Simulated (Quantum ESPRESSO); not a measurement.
# Band extrema and thermoelectric coefficients of GaP, part 4 of 7

Wanted: the gap, valleys, effective masses and constant-relaxation-time transport of GaP.

Quantum ESPRESSO 7.5; DFT PBEsol, scalar-relativistic, plane waves, GBRV ultrasoft pseudopotentials.

So far, gap on the ground-state mesh (eV): step 2 (a first look on a coarse mesh) 1.51; step 3 (relaxing the structure) 1.49. The relaxed cell has a = 5.430 Å (conventional setting).

### 5. Band mesh and path

A mesh of 18×18×18 points at fixed density shows where the extrema lie and feeds the interpolation.

Contents of nscf.in:

```
&control
  verbosity = 'high'
   calculation = 'nscf'
   prefix = 'x'
   outdir = './tmp'
   pseudo_dir = './pseudo'
/
&system
  nbnd = 20
   ibrav = 0
   nat = 2
   ntyp = 2
   ecutwfc = 45.0
   ecutrho = 270.0
   occupations = 'fixed'
/
&electrons
  diago_full_acc = .true.
  diago_thr_init = 1.0d-9
   conv_thr = 1.0d-12
   mixing_beta = 0.7
   electron_maxstep = 100
/
ATOMIC_SPECIES
 P      30.9738  P.upf
 Ga     69.7230  Ga.upf
CELL_PARAMETERS angstrom
     0.000000000    2.714873464    2.714873464
     2.714873464    0.000000000    2.714873464
     2.714873464    2.714873464    0.000000000
ATOMIC_POSITIONS crystal
 P      0.000000000   0.000000000   0.000000000
 Ga     0.250000000   0.250000000   0.250000000
K_POINTS automatic
 18 18 18 0 0 0
```

On the command line:

```
$ OMP_NUM_THREADS=1 mpirun -n 4 pw.x -nk 4 -in nscf.in > nscf.out
```

What it wrote:

```text
[banner, memory and clock lines left out]
Program PWSCF v.7.5

     Atomic positions and unit cell read from directory:
     ./tmp/x.save/

     Message from routine setup:
     using ibrav=0 with symmetry is DISCOURAGED, use correct ibrav instead

     G-vector sticks info

     bravais-lattice index     =            0
     lattice parameter (alat)  =       7.2554  a.u.
     unit-cell volume          =     270.0694 (a.u.)^3
     number of atoms/cell      =            2
     number of atomic types    =            2
     number of electrons       =        24.00
     number of Kohn-Sham states=           20
     kinetic-energy cutoff     =      45.0000  Ry
     charge density cutoff     =     270.0000  Ry
     Exchange-correlation= SLA  PW   PSX  PSC
                           (   1   4  10   8   0   0   0)

     celldm(1)=   7.255435  celldm(2)=   0.000000  celldm(3)=   0.000000
     celldm(4)=   0.000000  celldm(5)=   0.000000  celldm(6)=   0.000000

     crystal axes: (cart. coord. in units of alat)
               a(1) = (   0.000000   0.707107   0.707107 )
               a(2) = (   0.707107   0.000000   0.707107 )
               a(3) = (   0.707107   0.707107   0.000000 )

     reciprocal axes: (cart. coord. in units 2 pi/alat)
               b(1) = ( -0.707107  0.707107  0.707107 )
               b(2) = (  0.707107 -0.707107  0.707107 )
               b(3) = (  0.707107  0.707107 -0.707107 )

     PseudoPot. # 1 for P  read from file:
     ./pseudo/P.upf
     Pseudo is Ultrasoft + core correction, Zval =  5.0
     Using radial grid of  903 points,  6 beta functions with:
                l(1) =   0
                l(2) =   0
                l(3) =   1
                l(4) =   1
                l(5) =   2
                l(6) =   2
     Q(r) pseudized with  8 coefficients,  rinner =    1.300   1.300   1.300
                                                       1.300   1.300

     PseudoPot. # 2 for Ga read from file:
     ./pseudo/Ga.upf
     Pseudo is Ultrasoft + core correction, Zval = 19.0
     Using radial grid of  871 points,  6 beta functions with:
                l(1) =   0
                l(2) =   0
                l(3) =   1
                l(4) =   1
                l(5) =   2
                l(6) =   2
     Q(r) pseudized with  8 coefficients,  rinner =    1.250   1.250   1.250
                                                       1.250   1.250

     atomic species   valence    mass     pseudopotential
     P                 5.00    30.97380     P ( 1.00)
     Ga               19.00    69.72300     Ga( 1.00)

     24 Sym. Ops. (no inversion) found

   Cartesian axes

     site n.     atom                  positions (alat units)
         1        P      tau(   1) = (   0.0000000   0.0000000   0.0000000  )
         2        Ga     tau(   2) = (   0.3535534   0.3535534   0.3535534  )

   Crystallographic axes

     site n.     atom                  positions (cryst. coord.)
         1        P      tau(   1) = (  0.0000000  0.0000000  0.0000000  )
         2        Ga     tau(   2) = (  0.2500000  0.2500000  0.2500000  )

     number of k points=   195
                       cart. coord. in units 2pi/alat
        k(    1) = (   0.0000000   0.0000000   0.0000000), wk =   0.0003429
        k(    2) = (   0.0392837   0.0392837  -0.0392837), wk =   0.0027435
        k(    3) = (   0.0785674   0.0785674  -0.0785674), wk =   0.0027435
        k(    4) = (   0.1178511   0.1178511  -0.1178511), wk =   0.0027435
        k(    5) = (   0.1571348   0.1571348  -0.1571348), wk =   0.0027435
        k(    6) = (   0.1964186   0.1964186  -0.1964186), wk =   0.0027435
        [...]

                       cryst. coord.
        k(    1) = (   0.0000000   0.0000000   0.0000000), wk =   0.0003429
        k(    2) = (  -0.0000000  -0.0000000   0.0555556), wk =   0.0027435
        k(    3) = (  -0.0000000  -0.0000000   0.1111111), wk =   0.0027435
        k(    4) = (   0.0000000   0.0000000   0.1666667), wk =   0.0027435
        k(    5) = (  -0.0000000  -0.0000000   0.2222222), wk =   0.0027435
        k(    6) = (  -0.0000000  -0.0000000   0.2777778), wk =   0.0027435
        [...]

     Dense  grid:    20179 G-vectors     FFT dimensions: (  40,  40,  40)

     Smooth grid:    11017 G-vectors     FFT dimensions: (  32,  32,  32)

     Dynamical RAM for                 wfc:       0.42 MB

     Dynamical RAM for     wfc (w. buffer):       0.42 MB

     Dynamical RAM for           str. fact:       0.62 MB

     Dynamical RAM for           local pot:       0.00 MB

     Dynamical RAM for          nlocal pot:       0.76 MB

     Dynamical RAM for                qrad:       2.64 MB

     Dynamical RAM for          rho,v,vnew:       2.39 MB

     Dynamical RAM for           G-vectors:       1.24 MB

     Dynamical RAM for          h,s,v(r/c):       0.07 MB

     Dynamical RAM for          <psi|beta>:       0.01 MB

     Dynamical RAM for                 psi:       0.84 MB

     Dynamical RAM for                hpsi:       0.84 MB

     Dynamical RAM for                spsi:       0.84 MB

     Dynamical RAM for      wfcinit/wfcrot:       0.85 MB

     Dynamical RAM for           addusdens:      14.62 MB

     The potential is recalculated from file :
     ./tmp/x.save/charge-density

     Starting wfcs are   16 randomized atomic wfcs +    4 random wfcs

     Band Structure Calculation
     Davidson diagonalization with overlap

     Computing kpt #:     1  of    49 on this pool

     Computing kpt #:     2  of    49 on this pool

     Computing kpt #:     3  of    49 on this pool

     Computing kpt #:     4  of    49 on this pool

     Computing kpt #:     5  of    49 on this pool

     Computing kpt #:     6  of    49 on this pool

     Computing kpt #:     7  of    49 on this pool

     Computing kpt #:     8  of    49 on this pool

     Computing kpt #:     9  of    49 on this pool

     Computing kpt #:    10  of    49 on this pool

     Computing kpt #:    11  of    49 on this pool

     Computing kpt #:    12  of    49 on this pool

     Computing kpt #:    13  of    49 on this pool

     Computing kpt #:    14  of    49 on this pool

     Computing kpt #:    15  of    49 on this pool

     Computing kpt #:    16  of    49 on this pool

[...]
Computing kpt #:    42  of    49 on this pool

     Computing kpt #:    43  of    49 on this pool

     Computing kpt #:    44  of    49 on this pool

     Computing kpt #:    45  of    49 on this pool

     Computing kpt #:    46  of    49 on this pool

     Computing kpt #:    47  of    49 on this pool

     Computing kpt #:    48  of    49 on this pool

     Computing kpt #:    49  of    49 on this pool

     ethr =  1.00E-09,  avg # of iterations = 40.6

     End of band structure calculation

          k = 0.0000 0.0000 0.0000 (  1411 PWs)   bands (ev):

   -86.0833 -86.0833 -86.0833  -6.7303  -6.7303  -6.7303  -6.6251  -6.6251
    -4.8225   7.7888   7.7888   7.7888   9.6233  11.6085  11.6085  11.6085
    16.4124  17.4979  17.4979  20.1083

          k = 0.0393 0.0393-0.0393 (  1387 PWs)   bands (ev):

   -86.0830 -86.0830 -86.0830  -6.7336  -6.7293  -6.7293  -6.6251  -6.6251
    -4.7811   7.3136   7.7361   7.7361   9.9234  11.6784  11.6891  11.6891
    16.6279  17.3077  17.3077  19.8966

          k = 0.0786 0.0786-0.0786 (  1384 PWs)   bands (ev):

   -86.0830 -86.0830 -86.0828  -6.7425  -6.7263  -6.7263  -6.6251  -6.6251
    -4.6581   6.3869   7.5958   7.5958  10.2124  11.9011  11.9011  12.0483
    16.9415  16.9415  17.1791  19.5020

          k = 0.1179 0.1179-0.1179 (  1381 PWs)   bands (ev):

   -86.0830 -86.0830 -86.0826  -6.7556  -6.7220  -6.7220  -6.6250  -6.6250
    -4.4575   5.3644   7.4063   7.4063  10.1750  12.1686  12.1686  12.7734
    16.6548  16.6548  17.6895  19.4329

     [... levels at further points cut ...]
          k =-0.7071 0.3143-0.0000 (  1378 PWs)   bands (ev):

   -86.0828 -86.0828 -86.0827  -6.8357  -6.6888  -6.6672  -6.6424  -6.6153
    -1.6664   1.1360   4.1340   4.2788  12.1466  12.3913  14.1033  14.1069
    19.3859  19.6215  21.4784  21.5834

     highest occupied, lowest unoccupied level (ev):     7.7888    9.2395

     XML data file, pseudopotentials, collected wavefunctions
```

The job ended after 13 s (4 MPI ranks of Intel Xeon Platinum 8559C (Emerald Rapids), shared host; peak memory 0.08 GiB).

This step gave:

| Quantity | Value |
| --- | --- |
| gap on the band mesh | 1.451 eV |

### 6. Bands along a path

The levels are followed along a path through the zone.

A path through the symmetry points, for the eye.

bands.in, as its differences from nscf.in of step 5:

```diff
@@ -2,3 +2,3 @@
   verbosity = 'high'
-   calculation = 'nscf'
+   calculation = 'bands'
    prefix = 'x'
@@ -33,3 +33,12 @@
  Ga     0.250000000   0.250000000   0.250000000
-K_POINTS automatic
- 18 18 18 0 0 0
+K_POINTS crystal
+ 50
+   0.000000000  0.000000000  0.000000000 1
+  -0.062500000 -0.062500000  0.000000000 1
+  -0.125000000 -0.125000000  0.000000000 1
+  -0.187500000 -0.187500000  0.000000000 1
+  -0.250000000 -0.250000000  0.000000000 1
+  -0.312500000 -0.312500000  0.000000000 1
+  -0.375000000 -0.375000000  0.000000000 1
+  -0.437500000 -0.437500000  0.000000000 1
+      [... 42 more points cut here ...]
```

On the command line:

```
$ OMP_NUM_THREADS=1 mpirun -n 4 pw.x -nk 4 -in bands.in > bands.out
```

What it wrote:

```text
[banner, memory and clock lines left out]
Program PWSCF v.7.5

     Atomic positions and unit cell read from directory:
     ./tmp/x.save/

     Message from routine setup:
     using ibrav=0 with symmetry is DISCOURAGED, use correct ibrav instead

     G-vector sticks info

     bravais-lattice index     =            0
     lattice parameter (alat)  =       7.2554  a.u.
     unit-cell volume          =     270.0694 (a.u.)^3
     number of atoms/cell      =            2
     number of atomic types    =            2
     number of electrons       =        24.00
     number of Kohn-Sham states=           20
     kinetic-energy cutoff     =      45.0000  Ry
     charge density cutoff     =     270.0000  Ry
     Exchange-correlation= SLA  PW   PSX  PSC
                           (   1   4  10   8   0   0   0)

     celldm(1)=   7.255435  celldm(2)=   0.000000  celldm(3)=   0.000000
     celldm(4)=   0.000000  celldm(5)=   0.000000  celldm(6)=   0.000000

     crystal axes: (cart. coord. in units of alat)
               a(1) = (   0.000000   0.707107   0.707107 )
               a(2) = (   0.707107   0.000000   0.707107 )
               a(3) = (   0.707107   0.707107   0.000000 )

     reciprocal axes: (cart. coord. in units 2 pi/alat)
               b(1) = ( -0.707107  0.707107  0.707107 )
               b(2) = (  0.707107 -0.707107  0.707107 )
               b(3) = (  0.707107  0.707107 -0.707107 )

     PseudoPot. # 1 for P  read from file:
     ./pseudo/P.upf
     Pseudo is Ultrasoft + core correction, Zval =  5.0
     Using radial grid of  903 points,  6 beta functions with:
                l(1) =   0
                l(2) =   0
                l(3) =   1
                l(4) =   1
                l(5) =   2
                l(6) =   2
     Q(r) pseudized with  8 coefficients,  rinner =    1.300   1.300   1.300
                                                       1.300   1.300

     PseudoPot. # 2 for Ga read from file:
     ./pseudo/Ga.upf
     Pseudo is Ultrasoft + core correction, Zval = 19.0
     Using radial grid of  871 points,  6 beta functions with:
                l(1) =   0
                l(2) =   0
                l(3) =   1
                l(4) =   1
                l(5) =   2
                l(6) =   2
     Q(r) pseudized with  8 coefficients,  rinner =    1.250   1.250   1.250
                                                       1.250   1.250

     atomic species   valence    mass     pseudopotential
     P                 5.00    30.97380     P ( 1.00)
     Ga               19.00    69.72300     Ga( 1.00)

     24 Sym. Ops. (no inversion) found

   Cartesian axes

     site n.     atom                  positions (alat units)
         1        P      tau(   1) = (   0.0000000   0.0000000   0.0000000  )
         2        Ga     tau(   2) = (   0.3535534   0.3535534   0.3535534  )

   Crystallographic axes

     site n.     atom                  positions (cryst. coord.)
         1        P      tau(   1) = (  0.0000000  0.0000000  0.0000000  )
         2        Ga     tau(   2) = (  0.2500000  0.2500000  0.2500000  )

     number of k points=    50
                       cart. coord. in units 2pi/alat
        k(    1) = (   0.0000000   0.0000000   0.0000000), wk =   0.0400000
        k(    2) = (   0.0000000   0.0000000  -0.0883883), wk =   0.0400000
        k(    3) = (   0.0000000   0.0000000  -0.1767767), wk =   0.0400000
        k(    4) = (   0.0000000   0.0000000  -0.2651650), wk =   0.0400000
        k(    5) = (   0.0000000   0.0000000  -0.3535534), wk =   0.0400000
        k(    6) = (  -0.0000000  -0.0000000  -0.4419417), wk =   0.0400000
        [...]

                       cryst. coord.
        k(    1) = (   0.0000000   0.0000000   0.0000000), wk =   0.0400000
        k(    2) = (  -0.0625000  -0.0625000   0.0000000), wk =   0.0400000
        k(    3) = (  -0.1250000  -0.1250000   0.0000000), wk =   0.0400000
        k(    4) = (  -0.1875000  -0.1875000   0.0000000), wk =   0.0400000
        k(    5) = (  -0.2500000  -0.2500000   0.0000000), wk =   0.0400000
        k(    6) = (  -0.3125000  -0.3125000  -0.0000000), wk =   0.0400000
        [...]

     Dense  grid:    20179 G-vectors     FFT dimensions: (  40,  40,  40)

     Smooth grid:    11017 G-vectors     FFT dimensions: (  32,  32,  32)

     Dynamical RAM for                 wfc:       0.42 MB

     Dynamical RAM for     wfc (w. buffer):       0.42 MB

     Dynamical RAM for           str. fact:       0.62 MB

     Dynamical RAM for           local pot:       0.00 MB

     Dynamical RAM for          nlocal pot:       0.76 MB

     Dynamical RAM for                qrad:       2.64 MB

     Dynamical RAM for          rho,v,vnew:       2.39 MB

     Dynamical RAM for           G-vectors:       1.24 MB

     Dynamical RAM for          h,s,v(r/c):       0.07 MB

     Dynamical RAM for          <psi|beta>:       0.01 MB

     Dynamical RAM for                 psi:       0.84 MB

     Dynamical RAM for                hpsi:       0.84 MB

     Dynamical RAM for                spsi:       0.84 MB

     Dynamical RAM for      wfcinit/wfcrot:       0.85 MB

     Dynamical RAM for           addusdens:      14.62 MB

     The potential is recalculated from file :
     ./tmp/x.save/charge-density

     Starting wfcs are   16 randomized atomic wfcs +    4 random wfcs

     Band Structure Calculation
     Davidson diagonalization with overlap

     Computing kpt #:     1  of    13 on this pool

     Computing kpt #:     2  of    13 on this pool

     Computing kpt #:     3  of    13 on this pool

     Computing kpt #:     4  of    13 on this pool

     Computing kpt #:     5  of    13 on this pool

     Computing kpt #:     6  of    13 on this pool

     Computing kpt #:     7  of    13 on this pool

     Computing kpt #:     8  of    13 on this pool

     Computing kpt #:     9  of    13 on this pool

     Computing kpt #:    10  of    13 on this pool

     Computing kpt #:    11  of    13 on this pool

     Computing kpt #:    12  of    13 on this pool

     Computing kpt #:    13  of    13 on this pool

     ethr =  1.00E-09,  avg # of iterations = 36.9

     End of band structure calculation

          k = 0.0000 0.0000 0.0000 (  1411 PWs)   bands (ev):

   -86.0833 -86.0833 -86.0833  -6.7303  -6.7303  -6.7303  -6.6251  -6.6251
    -4.8225   7.7888   7.7888   7.7888   9.6233  11.6085  11.6085  11.6085
    16.4124  17.4979  17.4979  20.1083

          k = 0.0000 0.0000-0.0884 (  1387 PWs)   bands (ev):

   -86.0830 -86.0830 -86.0830  -6.7371  -6.7278  -6.7278  -6.6261  -6.6242
    -4.7527   7.2300   7.5881   7.5881  10.1520  11.4143  11.8836  11.8836
    16.7461  16.8861  17.5592  20.2496

          k = 0.0000 0.0000-0.1768 (  1387 PWs)   bands (ev):

   -86.0830 -86.0830 -86.0829  -6.7548  -6.7206  -6.7206  -6.6295  -6.6217
    -4.5463   6.2283   7.1186   7.1186  10.7417  11.2284  12.5750  12.5750
    15.7826  17.7131  17.7415  20.6728

          k = 0.0000 0.0000-0.2652 (  1375 PWs)   bands (ev):

   -86.0829 -86.0829 -86.0826  -6.7783  -6.7097  -6.7097  -6.6353  -6.6180
    -4.2116   5.1574   6.5731   6.5731  10.3180  11.6630  13.4880  13.4880
    15.1708  18.0404  18.9787  21.3720

     [... levels at further points cut ...]
          k = 0.0000 0.0000-0.7071 (  1362 PWs)   bands (ev):

   -86.0826 -86.0826 -86.0825  -6.8552  -6.6640  -6.6611  -6.6611  -6.6021
    -1.7635   0.9287   5.0387   5.0387   9.2826   9.4932  18.4047  18.4047
    18.9567  20.1003  20.6640  20.6640

     XML data file, pseudopotentials, collected wavefunctions
```

Wall time 4.6 s (4 MPI ranks); peak memory 0.09 GiB; 17 s of CPU time.

Electronic bands along the path, in eV, zero at the Fermi or highest occupied level of the dense run; v1 is the highest filled band, c1 the lowest empty one:

```
    point     v3     v2     v1    c1    c2     c3     c4
        Γ   0.00   0.00   0.00  1.83  3.82   3.82   3.82
        X  -6.86  -2.75  -2.75  1.49  1.70  10.62  10.62
        U  -6.64  -4.05  -2.31  2.06  4.74   8.21   8.22
jump to K  -6.64  -4.05  -2.31  2.06  4.74   8.21   8.22
        Γ   0.00   0.00   0.00  1.83  3.82   3.82   3.82
        L  -6.76  -1.15  -1.15  1.62  4.64   4.64   8.11
        W  -6.64  -3.68  -3.53  4.60  4.87   6.02   6.05
        X  -6.86  -2.75  -2.75  1.49  1.70  10.62  10.62
```

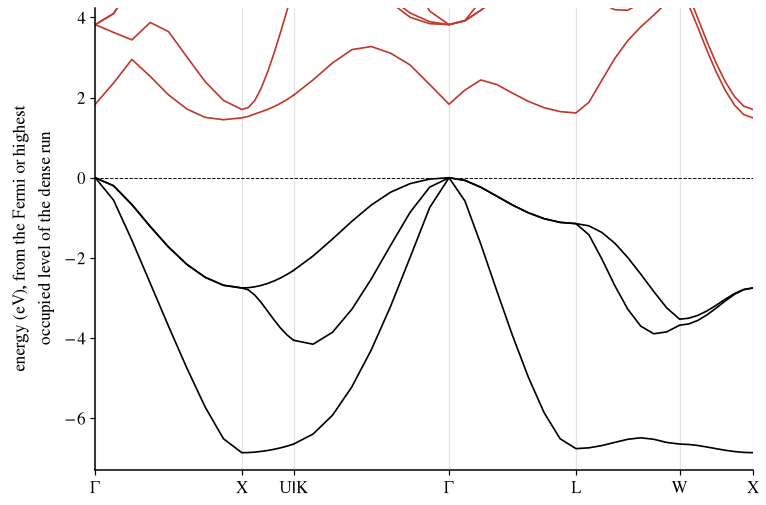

Electronic bands along the path; lines of filled and empty bands in two colours.

On this path the gap is indirect, 1.45 eV, with the valence top at Γ and the conduction bottom between Γ and X. The least direct gap is 1.83 eV.

(Continued in part 5 of 7.)

[Launcher and loader lines and one remark on files are left out of these logs.]

[Logs are printed without paths, hosts, clocks, repeated set-up lines and the standing remarks that a program may print on its own settings, such as how far it seeks lower states.]

[Hosts, paths, dates, database ids (printed as entryN), source tags and the programs' standing remarks are cut or masked in the printed files.]
